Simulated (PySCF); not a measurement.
# CH6N2O2Si2: runs on many settings, part 2 of 2

PySCF 2.14.0. Atoms count from 0. Earlier steps stand in the parts before.

### 4 Shielding tensors: PBE0/pcSseg-1

What the job is given:

```
{"job": {"kind": "nmr", "xc": "PBE0", "basis": "pcSseg-1", "pop": false, "scf": {"aux": "def2-qzvpp-jkfit"}, "grid": 3}, "charge": 0, "multiplicity": 1}
O      2.730585     1.198832    -0.885176
C      1.823061     0.431063    -0.677995
O      1.865049    -0.835158    -1.097048
Si     0.214316     0.871343     0.253800
N     -1.248847     0.357092    -0.524936
Si    -1.777542    -0.730293     0.731190
N     -0.264467    -0.273173     1.467197
H      2.698275    -1.019585    -1.566548
H      0.271390     2.270151     0.665099
H     -1.677020     0.633741    -1.387670
H     -2.941939    -0.239480     1.461050
H     -1.853899    -2.128667     0.326874
H      0.156649    -0.535381     2.337844
```

Method: GIAO PBE0/pcSseg-1 NMR shielding, non-relativistic, gas phase.

Standard output:

```text
final grid: 167296 points
cycle   1  E = -879.9093944924  dE =  1.193e+00  |g| = 1.058e+00  |ddm| = 3.486e+00
cycle   2  E = -879.5152210300  dE =  3.942e-01  |g| = 1.774e+00  |ddm| = 1.735e+00
cycle   3  E = -880.1045736607  dE = -5.894e-01  |g| = 3.200e-01  |ddm| = 1.196e+00
cycle   4  E = -880.1223504656  dE = -1.778e-02  |g| = 9.134e-02  |ddm| = 2.341e-01
cycle   5  E = -880.1237835525  dE = -1.433e-03  |g| = 1.903e-02  |ddm| = 6.594e-02
cycle   6  E = -880.1238642755  dE = -8.072e-05  |g| = 4.394e-03  |ddm| = 2.027e-02
cycle   7  E = -880.1238681404  dE = -3.865e-06  |g| = 7.393e-04  |ddm| = 3.779e-03
cycle   8  E = -880.1238682502  dE = -1.099e-07  |g| = 2.010e-04  |ddm| = 7.429e-04
cycle   9  E = -880.1238682575  dE = -7.317e-09  |g| = 9.922e-05  |ddm| = 2.633e-04
cycle  10  E = -880.1238682595  dE = -1.975e-09  |g| = 1.692e-05  |ddm| = 7.587e-05
cycle  11  E = -880.1238682596  dE = -6.366e-11  |g| = 5.493e-06  |ddm| = 2.029e-05
converged SCF energy = -880.1238682596

GIAO shielding tensors (ppm)
atom      isotropic    diamagn.    paramagn.     s11        s22        s33       span
  0 O     -173.165     400.145    -573.310   -490.477   -293.061    264.042    754.519
  1 C        2.043     254.177    -252.133   -103.356     28.274     81.212    184.568
  2 O      103.588     391.832    -288.245    -78.202    151.381    237.584    315.785
  3 Si     374.655     879.348    -504.693    329.201    384.875    409.889     80.688
  4 N      247.528     323.918     -76.390    204.114    253.891    284.581     80.468
  5 Si     360.852     879.958    -519.106    335.288    347.955    399.312     64.024
  6 N      247.516     323.836     -76.320    204.127    253.830    284.591     80.464
  7 H       24.996      29.715      -4.719     19.001     23.439     32.548     13.546
  8 H       26.025      28.355      -2.331     22.341     24.066     31.668      9.327
  9 H       31.738      32.354      -0.616     24.711     26.023     44.481     19.770
 10 H       25.792      28.313      -2.521     22.704     23.187     31.486      8.781
 11 H       25.783      29.287      -3.504     22.547     23.291     31.511      8.964
 12 H       31.738      32.091      -0.353     24.708     26.020     44.486     19.778
```

Wall time 22 s (1 thread of Arm Neoverse V1, shared host); peak memory 0.7 GiB.

Key values: δ C1 184.9, O0 509.2, O2 232.5, Si5 -11.7, H7 6.72, H11 5.93 ppm.

### 5 J couplings: TPSS/pcSseg-1

Same as in step 4 but for these lines:

```diff
@@ -1,2 +1,2 @@
-{"job": {"kind": "nmr", "xc": "PBE0", "basis": "pcSseg-1", "pop": false, "scf": {"aux": "def2-qzvpp-jkfit"}, "grid": 3}, "charge": 0, "multiplicity": 1}
+{"job": {"kind": "j", "xc": "TPSS", "basis": "pcSseg-1", "scf": {"diis": false, "max_cycle": 68}}, "charge": 0, "multiplicity": 1}
 O      2.730585     1.198832    -0.885176
```

Method: TPSS/pcSseg-1 indirect spin-spin coupling, non-relativistic, gas phase.

Standard output:

```text
final grid: 111696 points
cycle   1  E = -880.5001751649  dE =  1.135e+00  |g| = 1.234e+00  |ddm| = 3.541e+00
cycle   2  E = -879.4369488173  dE =  1.063e+00  |g| = 2.517e+00  |ddm| = 2.686e+00
cycle   3  E = -877.3608750903  dE =  2.076e+00  |g| = 4.371e+00  |ddm| = 3.977e+00
cycle   4  E = -863.2356381959  dE =  1.413e+01  |g| = 6.284e+00  |ddm| = 2.186e+01
cycle   5  E = -830.9208483352  dE =  3.231e+01  |g| = 1.278e+01  |ddm| = 2.394e+01
cycle   6  E = -737.5342721555  dE =  9.339e+01  |g| = 1.913e+01  |ddm| = 1.740e+01
cycle   7  E = -760.5425558812  dE = -2.301e+01  |g| = 1.608e+01  |ddm| = 2.176e+01
cycle   8  E = -513.6348001782  dE =  2.469e+02  |g| = 2.420e+01  |ddm| = 2.389e+01
cycle   9  E = -543.7977887606  dE = -3.016e+01  |g| = 2.784e+01  |ddm| = 3.197e+01
cycle  10  E = -337.1114696934  dE =  2.067e+02  |g| = 2.830e+01  |ddm| = 3.314e+01
[... 48 cycles left out ...]
cycle  59  E = -478.8324901638  dE = -2.279e+02  |g| = 3.097e+01  |ddm| = 3.362e+01
cycle  60  E = -250.9322542978  dE =  2.279e+02  |g| = 3.087e+01  |ddm| = 3.362e+01
cycle  61  E = -478.8324901638  dE = -2.279e+02  |g| = 3.097e+01  |ddm| = 3.362e+01
cycle  62  E = -250.9322542978  dE =  2.279e+02  |g| = 3.087e+01  |ddm| = 3.362e+01
cycle  63  E = -478.8324901638  dE = -2.279e+02  |g| = 3.097e+01  |ddm| = 3.362e+01
cycle  64  E = -250.9322542978  dE =  2.279e+02  |g| = 3.087e+01  |ddm| = 3.362e+01
cycle  65  E = -478.8324901638  dE = -2.279e+02  |g| = 3.097e+01  |ddm| = 3.362e+01
cycle  66  E = -250.9322542978  dE =  2.279e+02  |g| = 3.087e+01  |ddm| = 3.362e+01
cycle  67  E = -478.8324901638  dE = -2.279e+02  |g| = 3.097e+01  |ddm| = 3.362e+01
cycle  68  E = -250.9322542978  dE =  2.279e+02  |g| = 3.087e+01  |ddm| = 3.362e+01
SCF not converged, last energy = -250.9322542978
```

It took 2 min on 1 thread of Arm Neoverse V1, shared host; peak memory 0.49 GiB.

Diagnosis: The SCF swings between two densities 227.90 Eh apart: plain iteration without DIIS overshoots. The remedy is to turn DIIS on. Numbers printed on the way are no properties of the molecule.

### 6 TDDFT and polarisability: HF/def2-SVPD

Same as in step 5 but for these lines:

```diff
@@ -1,2 +1,2 @@
-{"job": {"kind": "j", "xc": "TPSS", "basis": "pcSseg-1", "scf": {"diis": false, "max_cycle": 68}}, "charge": 0, "multiplicity": 1}
+{"job": {"kind": "uv", "xc": "HF", "basis": "def2-SVPD", "nstates": 6, "ntriplets": 5, "tda": false, "grid": 1}, "charge": 0, "multiplicity": 1}
 O      2.730585     1.198832    -0.885176
```

Level: TDDFT HF/def2-SVPD, vertical, gas phase, core orbitals frozen in the response.

Standard output:

```text
final grid: 53440 points
cycle   1  E = -877.3857141159  dE =  1.355e+00  |g| = 8.527e-01  |ddm| = 4.783e+00
cycle   2  E = -877.5007437348  dE = -1.150e-01  |g| = 5.756e-01  |ddm| = 1.675e+00
cycle   3  E = -877.5621058496  dE = -6.136e-02  |g| = 8.910e-02  |ddm| = 6.371e-01
cycle   4  E = -877.5646203198  dE = -2.514e-03  |g| = 4.029e-02  |ddm| = 2.215e-01
cycle   5  E = -877.5650447153  dE = -4.244e-04  |g| = 9.596e-03  |ddm| = 7.537e-02
cycle   6  E = -877.5651067915  dE = -6.208e-05  |g| = 4.636e-03  |ddm| = 2.443e-02
cycle   7  E = -877.5651248361  dE = -1.804e-05  |g| = 1.613e-03  |ddm| = 1.539e-02
cycle   8  E = -877.5651268513  dE = -2.015e-06  |g| = 4.196e-04  |ddm| = 5.848e-03
cycle   9  E = -877.5651269702  dE = -1.189e-07  |g| = 8.922e-05  |ddm| = 1.531e-03
cycle  10  E = -877.5651269759  dE = -5.678e-09  |g| = 2.459e-05  |ddm| = 3.488e-04
cycle  11  E = -877.5651269763  dE = -3.818e-10  |g| = 6.987e-06  |ddm| = 8.278e-05
converged SCF energy = -877.5651269763

Static polarisability (au): isotropic 71.971, principal 60.429 69.090 86.393

Singlet excitations
state   eV       nm        f      main configurations
  1   5.3579    231.4   0.00171   H-1->L 0.21, H-2->L 0.17, H-2->L+4 0.17
  2   6.9925    177.3   0.04236   H->L 0.88
  3   7.2347    171.4   0.00124   H-1->L 0.53, H-2->L 0.16
  4   8.2175    150.9   0.00173   H->L+1 0.40, H->L+3 0.11
  5   8.4160    147.3   0.04210   H-1->L+1 0.31, H->L+4 0.27
  6   8.4811    146.2   0.00090   H-1->L+4 0.41, H-6->L 0.12, H-4->L 0.10

Triplet excitations (Tamm-Dancoff, eV): 4.6086 5.5752 6.5675 6.7546 7.7822
```

It took 20 s on 1 thread of Arm Neoverse V1, shared host; peak memory 0.74 GiB.

The orbitals next to the gap, with their largest atomic shares:

```
orbital      eV                        atoms
 HOMO−3  -13.21    O0 49 %, O2 33 %, C1 15 %
 HOMO−2  -12.13    O0 36 %, Si5 10 %, C1 9 %
 HOMO−1  -10.82    N6 18 %, N4 17 %, O0 12 %
   HOMO  -10.73    N4 40 %, N6 40 %, Si3 6 %
   LUMO    2.01  Si3 16 %, Si5 15 %, C1 12 %
 LUMO+1    2.27  O2 22 %, Si5 20 %, Si3 18 %
 LUMO+2    2.71    Si5 50 %, O2 9 %, H10 7 %
```

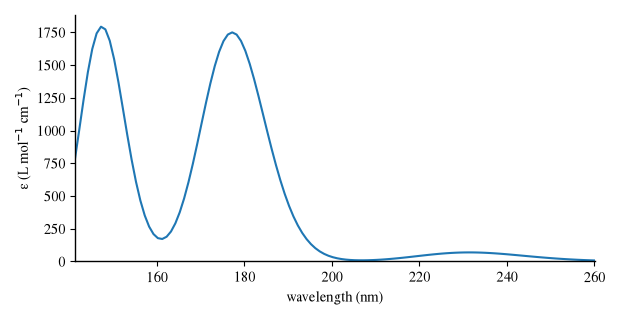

Absorption spectrum: each of the 6 states is a Gaussian band of 0.4 eV half-width at 1/e. Beyond the last state computed it falls off for lack of states.

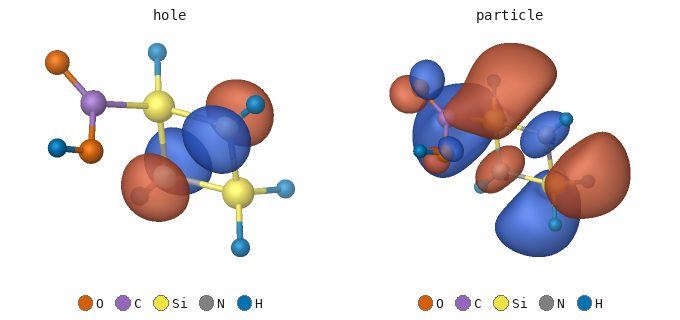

Leading natural transition orbitals of singlet state 2: the electron leaves the hole (left) for the particle orbital (right).

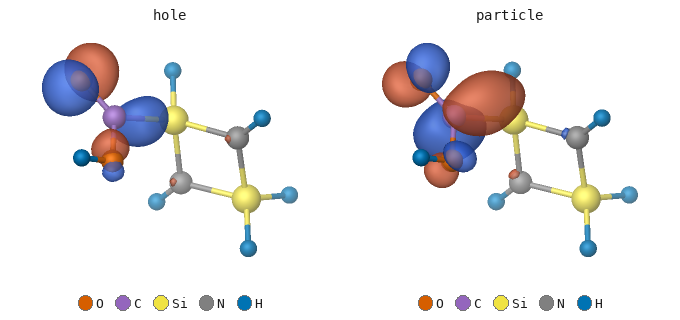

Leading natural transition orbitals of singlet state 1: the electron leaves the hole (left) for the particle orbital (right).

Ground-state properties from the same run:

```
           property  computed
  dipole moment (D)      2.29
polarisability (Å³)     10.66
 HOMO–LUMO gap (eV)     12.74
      −ε(HOMO) (eV)     10.73
```

### 7 Run by run: NMR shifts

Shifts (ppm) of some atoms, chosen among heavy atoms and hydrogens apart, means over like atoms, with basis size and wall time:

```
          run     C1   H11   H10     O2    Si5    Si3    N4  functions  time
  HF/pcSseg-1  192.3  5.10  5.04  194.9  -20.5  -29.5   8.4        163  14 s
PBE0/pcSseg-1  184.9  5.93  5.92  232.5  -11.7  -25.5  20.2        163  22 s
```

### 8 Results

What follows sums up all 2 parts.

```
                                                             quantity                                            value
                      largest coupling of the table (B97-D/6-31++G**)                       ¹J(Si,H) Si3–H8, -238.6 Hz
                                 ¹³C shifts against TMS (HF/pcSseg-1)                                        192.3 ppm
 ¹H shifts against TMS (HF/pcSseg-1, means over atoms taken as alike)                 6.88, 5.10, 5.04, 5.01, 0.07 ppm
                                 ¹⁷O shifts against H2O (HF/pcSseg-1)                                 510.3, 194.9 ppm
                                ²⁹Si shifts against TMS (HF/pcSseg-1)                                 -20.5, -29.5 ppm
¹⁵N shifts against NH3 (HF/pcSseg-1, means over atoms taken as alike)                                          8.4 ppm
                                surface potential, least and greatest                               -1.84 V and 2.32 V
                                        lowest singlet (HF/def2-SVPD)                      5.36 eV (231 nm), f = 0.002
                             brightest single state of those computed                      state 2, 6.99 eV, f = 0.042
                                                       lowest triplet                                          4.61 eV
                                             range of the shift of O2                               194.9 to 232.5 ppm
                                        property runs in this session  5, of which 1 failed and 0 gave unsound results
```

What this shows: Single values in the summary come from the first run of each kind that ended normally (B97-D/6-31++G**; HF/pcSseg-1; HF/def2-SVPD), which need not be the best level. Of the pairs tabulated at B97-D/6-31++G**, Si3–H8 couples most strongly (-238.6 Hz; Fermi contact -238.3 Hz). Couplings across rotatable bonds belong to this one conformer; where others are populated, the observed values are averages. At HF/pcSseg-1: Shielding is most anisotropic at O0 (span 850 ppm, paramagnetic term -575 ppm). The first singlet state (HOMO−1→LUMO 0.21, HOMO−2→LUMO 0.17) lies at 5.36 eV and is weak; of the 6 states computed, the strongest absorption comes from state 2 at 6.99 eV. The lowest triplet lies 0.75 eV below the lowest singlet (triplets in Tamm-Dancoff, singlets in full TDDFT). In ppm, O2 moves most: its shift spreads over 37.6 ppm, from 194.9 (HF/pcSseg-1) to 232.5 (PBE0/pcSseg-1). Couplings from bases without tight functions are rough.
